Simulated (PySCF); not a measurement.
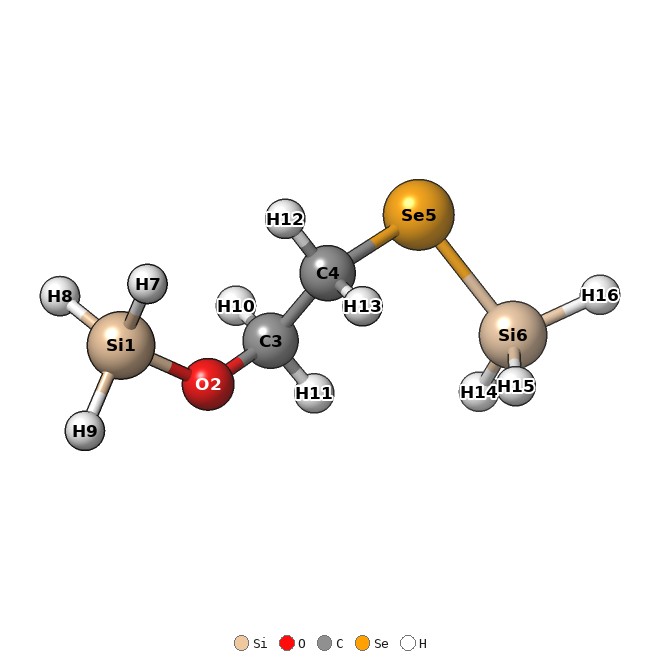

The computed structure is the end point of a GFN2-xTB optimisation. No frequency run is at hand to confirm it as a minimum. Properties computed with B3LYP/pcJ-1 (pcSseg-1 on Se) indirect spin-spin coupling, non-relativistic, gas phase (PySCF 2.14.0). Isotopes: 13C, 1H, 17O, 29Si.

Give the spin–spin coupling constants of these pairs, with the number of bonds between them: Si1/O2, Si1/H7, Si6/H15, Si6/H14, Si1/C3, C4/Si6, Si1/C4, C3/Si6, Si6/H12, Si6/H13.

```tsv
pair	bonds apart	J (Hz)
Si1, O2	1	−26.9
Si1, H7	1	−215.5
Si6, H15	1	−228.2
Si6, H14	1	−231.4
Si1, C3	2	2.9
C4, Si6	2	1.8
Si1, C4	3	−1.7
C3, Si6	3	−1.9
Si6, H12	3	−8.9
Si6, H13	3	−3.9
```

The geometry is semi-empirical. Around Se, Si such bond lengths and angles can be off by a tenth of an ångström or more and by several degrees, and values that hang on the shape move with them.

Timing: the PySCF run behind this (16 atoms in its input) took 2.4 min of wall time on one thread of Arm Neoverse V2, with a peak memory of 1.2 GiB. The host was shared, so the time is rough.
